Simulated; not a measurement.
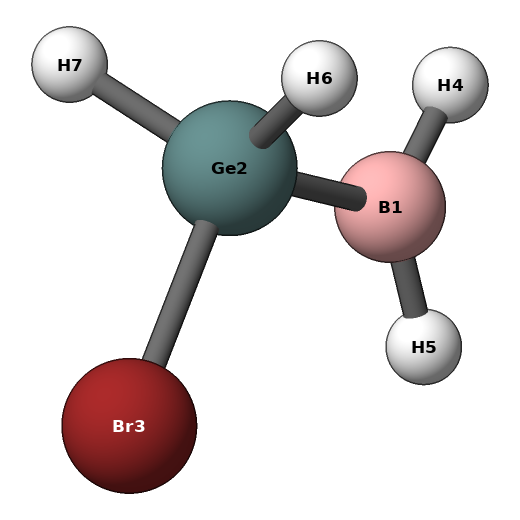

The questions are on Mulliken charges. Computed geometry: PBE0-D4/def2-TZVP optimisation. Properties computed with RKS ωB97M-V/def2-TZVPP.

**Which atom carries the highest charge (most positive or least negative)?**

Ge2 (0.14 e).

**And the lowest?**

Br3 (−0.30 e).

Give the Mulliken charges atom by atom.

| atom | value (e) |
| --- | --- |
| B1 | −0.12 |
| Ge2 | 0.14 |
| Br3 | −0.30 |
| H4 | 0.10 |
| H5 | 0.11 |
| H6 | 0.03 |
| H7 | 0.03 |

Mulliken values depend strongly on the basis set and can even reverse the polarity of a bond.

Cost: the wB97M-V/def2-TZVPP single point behind this (7 atoms in its input) took 15 s of wall time on 2 threads of Arm Neoverse V1. The host was shared with other jobs. The program was a development build.
